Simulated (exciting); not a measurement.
# ZrBrN: the Zr L₃ edge from the Bethe–Salpeter equation

How far do the exchange and direct terms reshape the Zr L₃ edge of ZrBrN?

Program: exciting sodium. Level of theory: X-ray absorption, core-level Bethe-Salpeter equation, exchange and statically screened direct term, Tamm-Dancoff, all-electron LAPW+lo LDA. Results are calculated unless marked as measured.

## 1. Set-up

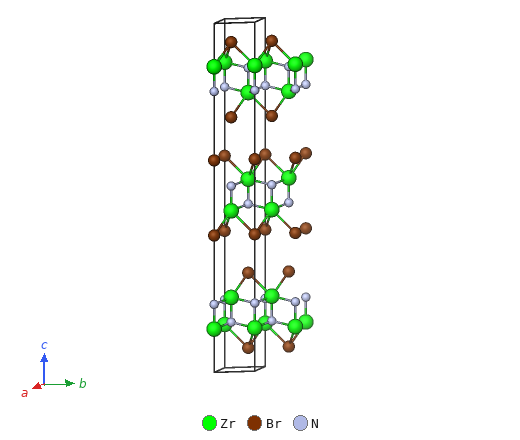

Start, viewed slightly off an axis; zirconium green, bromine brown, nitrogen light blue. 1×2×1 cells are drawn. This picture shows the conventional cell, with its axes. Bonds to atoms that aren't drawn are left out. Some periodic images of atoms are drawn too.

As a file:

```xyz
6
Lattice="1.8271 1.0549 10.1508 -1.8271 1.0549 10.1508 0.0000 -2.1097 10.1508" Properties=species:S:1:pos:R:3 pbc="T T T"
Zr    0.0000    0.0000    3.7770
Zr    0.0000    0.0000   26.6754
Br    0.0000    0.0000   11.9486
Br    0.0000    0.0000   18.5038
N     0.0000    0.0000    5.9399
N     0.0000    0.0000   24.5126
```

Differences between curves are given as r.m.s. difference over r.m.s. height.

## 2. The self-consistent potential

The species files are the program's own, with muffin-tin radii set in the input.

Input file input.xml:

```
<input>
  <title>ZrBrN</title>
  <structure speciespath="." autormt="false" epslat="1.0e-5">
    <crystal>
      <basevect>3.4526449059 1.9933854659 19.1822421087</basevect>
      <basevect>-3.4526449059 1.9933854659 19.1822421087</basevect>
      <basevect>0.0000000000 -3.9867709316 19.1822421087</basevect>
    </crystal>
    <species speciesfile="Zr.xml" rmt="2.240">
      <atom coord="0.1240294300 0.1240294300 0.1240294300"/>
      <atom coord="0.8759705700 0.8759705700 0.8759705700"/>
    </species>
    <species speciesfile="Br.xml" rmt="2.300">
      <atom coord="0.3923701400 0.3923701400 0.3923701400"/>
      <atom coord="0.6076298600 0.6076298600 0.6076298600"/>
    </species>
    <species speciesfile="N.xml" rmt="1.708">
      <atom coord="0.1950535500 0.1950535500 0.1950535500"/>
      <atom coord="0.8049464500 0.8049464500 0.8049464500"/>
    </species>
  </structure>
  <groundstate do="fromscratch" xctype="LDA_PW" ngridk="3 3 3" rgkmax="7" gmaxvr="14" nempty="8" swidth="0.001" maxscl="100" epsengy="1e-5"/>
</input>
```

The run is started by

```console
$ OMP_NUM_THREADS=1 mpirun -n 4 exciting
```

What it wrote:

```text
EXCITING SODIUM started
********************************************************************************
* Ground-state run starting from atomic densities                              *
********************************************************************************
+ Starting initialization                                                      +
 Lattice vectors (cartesian) :
      3.4526449059      1.9933854659     19.1822421087
     -3.4526449059      1.9933854659     19.1822421087
      0.0000000000     -3.9867709316     19.1822421087
 Reciprocal lattice vectors (cartesian) :
      0.9099089942      0.5253362027      0.1091840615
     -0.9099089942      0.5253362027      0.1091840615
      0.0000000000     -1.0506724055      0.1091840615
 Unit cell volume                           :     792.1251834313
 Brillouin zone volume                      :       0.3131452182
 Species :    1 (Zr)
     parameters loaded from                 :    Zr.xml
     name                                   :    zirconium
     nuclear charge                         :     -40.00000000
     electronic charge                      :      40.00000000
     atomic mass                            :  166291.17910000
     muffin-tin radius                      :       2.24000000
     # of radial points in muffin-tin       :     400
     atomic positions (lattice) :
       1 :   0.00000000  0.00000000  0.00000000
       2 :   0.75194114  0.75194114  0.75194114
 Species :    2 (Br)
     parameters loaded from                 :    Br.xml
     name                                   :    bromine
     nuclear charge                         :     -35.00000000
     electronic charge                      :      35.00000000
     atomic mass                            :  145656.08150000
     muffin-tin radius                      :       2.30000000
     # of radial points in muffin-tin       :     350
     atomic positions (lattice) :
       1 :   0.26834071  0.26834071  0.26834071
       2 :   0.48360043  0.48360043  0.48360043
 Species :    3 (N)
     parameters loaded from                 :    N.xml
     name                                   :    nitrogen
     nuclear charge                         :      -7.00000000
     electronic charge                      :       7.00000000
     atomic mass                            :   25532.72506000
     muffin-tin radius                      :       1.70800000
     # of radial points in muffin-tin       :     250
     atomic positions (lattice) :
       1 :   0.07102412  0.07102412  0.07102412
       2 :   0.68091702  0.68091702  0.68091702
 Total number of atoms per unit cell        :       6
 Spin treatment                             :    spin-unpolarised
 Number of Bravais lattice symmetries       :      12
 Number of crystal symmetries               :      12
 k-point grid                               :       3    3    3
 Total number of k-points                   :       6
 k-point set is reduced with crystal symmetries
 R^MT_min * |G+k|_max (rgkmax)              :       7.00000000
 Species with R^MT_min                      :       3 (N)
 Maximum |G+k| for APW functions            :       4.09836066
 Maximum |G| for potential and density      :      14.00000000
 G-vector grid sizes                        :      90    90    90
 Total number of G-vectors                  :   36823
 Maximum angular momentum used for
     APW functions                          :       8
     computing H and O matrix elements      :       8
     potential and density                  :       8
     inner part of muffin-tin               :       2
 Total nuclear charge                       :    -164.00000000
 Total electronic charge                    :     164.00000000
 Total core charge                          :      96.00000000
 Total valence charge                       :      68.00000000
 Number of empty states                     :       8
 Total number of valence states             :      43
 Maximum Hamiltonian size                   :    1001
 Maximum number of plane-waves              :     937
 Total number of local-orbitals             :      64
 Exchange-correlation type                  :       3
     Perdew-Wang, Phys. Rev. B 45, 13244 (1992)
 Smearing scheme                            :    Gaussian
 Smearing width                             :       0.00100000
 Using multisecant Broyden potential mixing
+ Ending initialization                                                        +
********************************************************************************
* Groundstate module started                                                   *
********************************************************************************
 Output level for this task is set to normal
+ Self-consistent loop started                                                 +
 Density and potential initialised from atomic data
+ SCF iteration number :    1                                                  +
 Total energy                               :    -12506.28971797
 _______________________________________________________________
 Fermi energy                               :         0.18109333
 Kinetic energy                             :     12871.17451459
 Coulomb energy                             :    -24965.29865795
 Exchange energy                            :      -397.44481361
 Correlation energy                         :       -14.72076100
 DOS at Fermi energy (states/Ha/cell)       :         0.00000000
 Electron charges :
     core                                   :        96.00000000
     core leakage                           :         0.00017413
     valence                                :        68.00000000
     interstitial                           :         9.97584954
     charge in muffin-tin spheres :
                  atom     1    Zr          :        36.61169701
                  atom     2    Zr          :        36.61169701
                  atom     3    Br          :        33.12461676
                  atom     4    Br          :        33.12461676
                  atom     5     N          :         7.27576146
                  atom     6     N          :         7.27576146
     total charge in muffin-tins            :       154.02415046
     total charge                           :       164.00000000
 Estimated fundamental gap                  :         0.03404931
        valence-band maximum at    5      0.3333  0.3333  0.3333
     conduction-band minimum at    4      0.6667  0.3333  0.0000
[... further iterations ...]
| Convergence targets achieved. Performing final SCF iteration                 +
 Total energy                               :    -12506.55099993
 _______________________________________________________________
 Fermi energy                               :         0.21345892
 Kinetic energy                             :     12872.55609923
 Coulomb energy                             :    -24967.36160191
 Exchange energy                            :      -397.04771939
 Correlation energy                         :       -14.69777786
 DOS at Fermi energy (states/Ha/cell)       :         0.00000000
 Electron charges :
     core                                   :        96.00000000
     core leakage                           :         0.00017151
     valence                                :        68.00000000
     interstitial                           :        10.75501358
     charge in muffin-tin spheres :
                  atom     1    Zr          :        37.05101927
                  atom     2    Zr          :        37.05101927
                  atom     3    Br          :        33.23103590
                  atom     4    Br          :        33.23103590
                  atom     5     N          :         6.34043804
                  atom     6     N          :         6.34043804
     total charge in muffin-tins            :       153.24498642
     total charge                           :       164.00000000
 Estimated fundamental gap                  :         0.05448655
        valence-band maximum at    1      0.0000  0.0000  0.0000
     conduction-band minimum at    4      0.6667  0.3333  0.0000
+ Self-consistent loop stopped                                                 +
 STATE.OUT is written
********************************************************************************
* Groundstate module stopped                                                   *
********************************************************************************
 Total time spent (seconds)                 :       123.34
| EXCITING SODIUM stopped                                                      =
```

Run time: 2.1 min. Hardware: 4 MPI ranks of Intel Xeon at 2.70GHz, shared host.

The mesh shows a gap of 1.48 eV. Core levels (Dirac, from the valence top):

| atom | level | energy (eV) |
| --- | --- | --- |
| Zr | 2s1/2 | -2459.1 |
| Zr | 2p1/2 | -2252.2 |
| Zr | 2p3/2 | -2166.5 |
| Zr | 3s1/2 | -397.1 |
| Zr | 3p1/2 | -320.1 |
| Zr | 3p3/2 | -306.4 |
| Zr | 3d3/2 | -170.1 |
| Zr | 3d5/2 | -167.6 |

## 3. A richer basis for the empty states

Each species file gets more local orbitals, built from u and its energy derivative at 0.15 Ha and u at 0.9 Ha.

input.xml is that of step 2.

Input file SPECIES.xml, added lines:

```
<lo l="L">  <!-- L = 0, 1, 2 -->
  <wf matchingOrder="0" trialEnergy="0.1500" searchE="false"/>
  <wf matchingOrder="1" trialEnergy="0.1500" searchE="false"/>
  <wf matchingOrder="0" trialEnergy="0.9000" searchE="false"/>
</lo>
```

The run is started by

```console
$ OMP_NUM_THREADS=1 mpirun -n 4 exciting
```

What it wrote:

```text
EXCITING SODIUM started
********************************************************************************
* Ground-state run starting from atomic densities                              *
********************************************************************************
+ Starting initialization                                                      +
[... lattice and species ...]
 Spin treatment                             :    spin-unpolarised
 Number of Bravais lattice symmetries       :      12
[...]
valence-band maximum at    1      0.0000  0.0000  0.0000
     conduction-band minimum at    4      0.6667  0.3333  0.0000
+ Self-consistent loop stopped                                                 +
 STATE.OUT is written
********************************************************************************
* Groundstate module stopped                                                   *
********************************************************************************
 Total time spent (seconds)                 :       116.76
| EXCITING SODIUM stopped                                                      =
[key lines of the parts left out:]
Total energy                               :    -12506.55300128
Fermi energy                               :         0.21364767
```

Run time: 2 min. Hardware: 4 MPI ranks.

Against the first ground state the total energy moves by -9 meV an atom and the gap by 0.00 eV.

(Part 1 of 2 ends here.)

[Banner, clock and machine lines of the logs are left out without a mark of their own.]

[Logs are printed without paths, hosts, clocks, repeated set-up lines and the standing remarks that a program may print on its own settings, such as how far it seeks lower states.]

[Hosts, paths, dates, database ids (printed as entryN), source tags and the programs' standing remarks are cut or masked in the printed files.]
